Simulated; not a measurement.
## TiBr4: frequency calculation

- system: TiBr4
- method: HF/STO-3G, RHF

The geometry was optimised with HF/STO-3G. Figures and captions count atoms from 1; the log counts them from 0 in places.

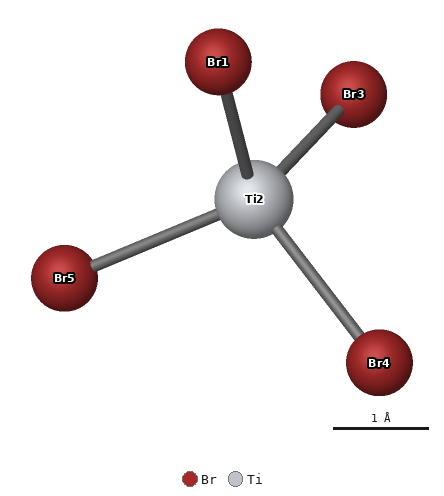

Figure 1. The structure as given in the input (ball-and-stick view, seen at a tilt; atoms are numbered from 1 in the order of the input). Sticks mark near contacts. Bond lengths as drawn: Br–Ti 2.29 Å.

**Input**
```yaml
crystal:
  periodic: [false, false, false]
  atoms:
    - {symbol: Br, position_ang: [-1.065681, 0.019130, 2.021763]}
    - {symbol: Ti, position_ang: [0.000000, -0.000001, -0.000001]}
    - {symbol: Br, position_ang: [1.934508, -1.205156, 0.169871]}
    - {symbol: Br, position_ang: [-1.358896, -0.957587, -1.568441]}
    - {symbol: Br, position_ang: [0.490068, 2.143604, -0.623191]}
basis:
  gaussian:
    orbitals: STO-3G
hamiltonian:
  xc: hf
phonons:
  temperatures: {t_min: 298.15, t_max: 298.15, t_step: 1}
```

Hardware: 1 thread of AMD EPYC (Zen 3), 189 GiB of memory available, shared host.

Launch command:
```bash
dft run in.yaml --threads 1 --pin off --max-ram 3480MiB --events-out events.jsonl --progress --plain --runs-dir runs
```

**The program's output**
```
Functional definition: HF
  name "HF"
  exchange = exact_x
  correlation = 0
983 factors; integrals over basis functions are off by at most 5.4e-5 eV
mean field evaluation 1: about -299831.9994 eV, gradient 4.2e1 eV
mean field evaluation 2: about -299832.0113 eV, gradient 4.2e1 eV
mean field evaluation 4: about -299839.5142 eV, gradient 1.2e0 eV
mean field evaluation 8: about -299839.5248 eV, gradient 9.2e-3 eV
mean field -299839.52478622 eV, -11018.8992973641 hartree, gradient 2.2e-5 eV, S^2 0.000000; 0 other end points of the search recorded, 0 dependent functions left out
the calculation of the forces begins
reference -299839.52478622 eV, -11018.8992973641 hartree; 81, 81 occupied and 9, 9 virtual orbitals, 983 factors
these checks for a lower state are left out or cut short: stability, starts, cluster_reference, orbital_swaps, neighbouring_geometries, increment
983 factors; integrals over basis functions are off by at most 5.4e-5 eV
mean field evaluation 16: about -299839.5248 eV, gradient 8.6e-6 eV
mean field -299839.52477033 eV, -11018.8992967801 hartree, gradient 8.6e-6 eV, S^2 0.000000; 0 other end points of the search recorded, 0 dependent functions left out
the calculation of the forces begins
reference -299839.52477033 eV, -11018.8992967801 hartree; 81, 81 occupied and 9, 9 virtual orbitals, 983 factors
these checks for a lower state are left out or cut short: stability, starts, cluster_reference, orbital_swaps, neighbouring_geometries, increment
983 factors; integrals over basis functions are off by at most 5.4e-5 eV
mean field -299839.52477037 eV, -11018.8992967815 hartree, gradient 8.6e-6 eV, S^2 0.000000; 0 other end points of the search recorded, 0 dependent functions left out
the calculation of the forces begins
reference -299839.52477037 eV, -11018.8992967815 hartree; 81, 81 occupied and 9, 9 virtual orbitals, 983 factors
these checks for a lower state are left out or cut short: stability, starts, cluster_reference, orbital_swaps, neighbouring_geometries, increment
983 factors; integrals over basis functions are off by at most 5.5e-5 eV
mean field -299839.52475231 eV, -11018.8992961180 hartree, gradient 8.6e-6 eV, S^2 0.000000; 0 other end points of the search recorded, 0 dependent functions left out
the calculation of the forces begins
reference -299839.52475231 eV, -11018.8992961180 hartree; 81, 81 occupied and 9, 9 virtual orbitals, 983 factors
these checks for a lower state are left out or cut short: stability, starts, cluster_reference, orbital_swaps, neighbouring_geometries, increment
983 factors; integrals over basis functions are off by at most 5.4e-5 eV
mean field -299839.52475244 eV, -11018.8992961227 hartree, gradient 8.6e-6 eV, S^2 0.000000; 0 other end points of the search recorded, 0 dependent functions left out
the calculation of the forces begins
reference -299839.52475244 eV, -11018.8992961227 hartree; 81, 81 occupied and 9, 9 virtual orbitals, 983 factors
these checks for a lower state are left out or cut short: stability, starts, cluster_reference, orbital_swaps, neighbouring_geometries, increment
983 factors; integrals over basis functions are off by at most 5.5e-5 eV
mean field evaluation 32: about -299839.5247 eV, gradient 5.3e-2 eV
mean field -299839.52467683 eV, -11018.8992933442 hartree, gradient 8.6e-6 eV, S^2 0.000000; 0 other end points of the search recorded, 0 dependent functions left out
the calculation of the forces begins
reference -299839.52467683 eV, -11018.8992933442 hartree; 81, 81 occupied and 9, 9 virtual orbitals, 983 factors
these checks for a lower state are left out or cut short: stability, starts, cluster_reference, orbital_swaps, neighbouring_geometries, increment
983 factors; integrals over basis functions are off by at most 5.5e-5 eV
mean field -299839.52467676 eV, -11018.8992933415 hartree, gradient 8.6e-6 eV, S^2 0.000000; 0 other end points of the search recorded, 0 dependent functions left out
the calculation of the forces begins
reference -299839.52467676 eV, -11018.8992933415 hartree; 81, 81 occupied and 9, 9 virtual orbitals, 983 factors
these checks for a lower state are left out or cut short: stability, starts, cluster_reference, orbital_swaps, neighbouring_geometries, increment
983 factors; integrals over basis functions are off by at most 5.5e-5 eV
mean field -299839.52472503 eV, -11018.8992951152 hartree, gradient 8.6e-6 eV, S^2 0.000000; 0 other end points of the search recorded, 0 dependent functions left out
the calculation of the forces begins
reference -299839.52472503 eV, -11018.8992951152 hartree; 81, 81 occupied and 9, 9 virtual orbitals, 983 factors
these checks for a lower state are left out or cut short: stability, starts, cluster_reference, orbital_swaps, neighbouring_geometries, increment
983 factors; integrals over basis functions are off by at most 5.4e-5 eV
mean field -299839.52472533 eV, -11018.8992951263 hartree, gradient 8.6e-6 eV, S^2 0.000000; 0 other end points of the search recorded, 0 dependent functions left out
the calculation of the forces begins
reference -299839.52472533 eV, -11018.8992951263 hartree; 81, 81 occupied and 9, 9 virtual orbitals, 983 factors
these checks for a lower state are left out or cut short: stability, starts, cluster_reference, orbital_swaps, neighbouring_geometries, increment
983 factors; integrals over basis functions are off by at most 5.4e-5 eV
mean field -299839.52477500 eV, -11018.8992969516 hartree, gradient 8.6e-6 eV, S^2 0.000000; 0 other end points of the search recorded, 0 dependent functions left out
the calculation of the forces begins
reference -299839.52477500 eV, -11018.8992969516 hartree; 81, 81 occupied and 9, 9 virtual orbitals, 983 factors
these checks for a lower state are left out or cut short: stability, starts, cluster_reference, orbital_swaps, neighbouring_geometries, increment
983 factors; integrals over basis functions are off by at most 5.4e-5 eV
mean field -299839.52477496 eV, -11018.8992969502 hartree, gradient 8.6e-6 eV, S^2 0.000000; 0 other end points of the search recorded, 0 dependent functions left out
the calculation of the forces begins
reference -299839.52477496 eV, -11018.8992969502 hartree; 81, 81 occupied and 9, 9 virtual orbitals, 983 factors
Total energy: -299839.52478622 eV, -11018.8992973641 hartree
Atom 0 at    -1.065681     0.019130     2.021763 Å, force    -0.000006     0.000002     0.000004 eV/Å
Atom 1 at     0.000000    -0.000001    -0.000001 Å, force     0.000004    -0.000005     0.000010 eV/Å
Atom 2 at     1.934508    -1.205156     0.169871 Å, force     0.000006    -0.000002    -0.000003 eV/Å
Atom 3 at    -1.358896    -0.957587    -1.568441 Å, force    -0.000002     0.000003    -0.000005 eV/Å
Atom 4 at     0.490068     2.143604    -0.623191 Å, force    -0.000002     0.000003    -0.000005 eV/Å
Dipole moment:    -0.000001     0.000001    -0.000002 e Å
Vibrations: 90.29 90.29 125.77 125.77 125.77 297.85 519.17 519.17 519.17 cm⁻¹, zero-point energy 0.149603 eV
```

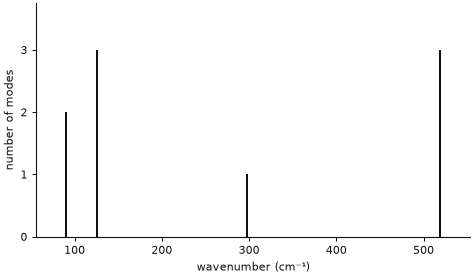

Figure 2. Harmonic vibrational wavenumbers from the force constants; neighbouring modes closer than 3 cm⁻¹ are counted in one stick. 9 modes from 90 to 519 cm⁻¹, none imaginary.

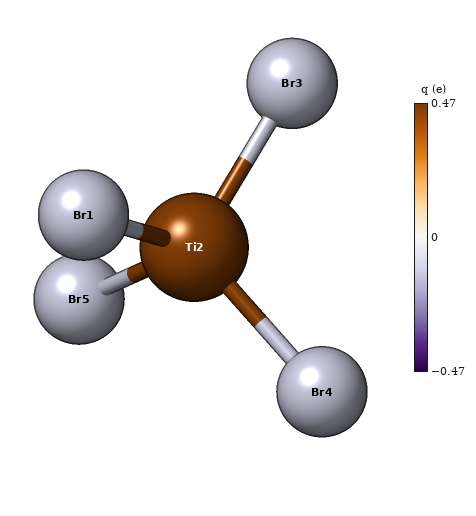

Figure 3. Mulliken charges, as the colour of each atom (ball-and-stick view, seen at a tilt; atoms are numbered from 1 in the order of the input). By element: Br −0.11 and Ti +0.45 e.

**Results in brief**

```tsv
quantity	value
outcome	converged
total energy	−11018.899297 hartree
basis functions	90
largest force	0.000 eV/Å
zero-point energy	0.005498 hartree
dipole moment	0.00 D
wavenumbers, lowest and highest	90 and 519 cm⁻¹
wall time	97 s
peak memory	0.31 GiB
```
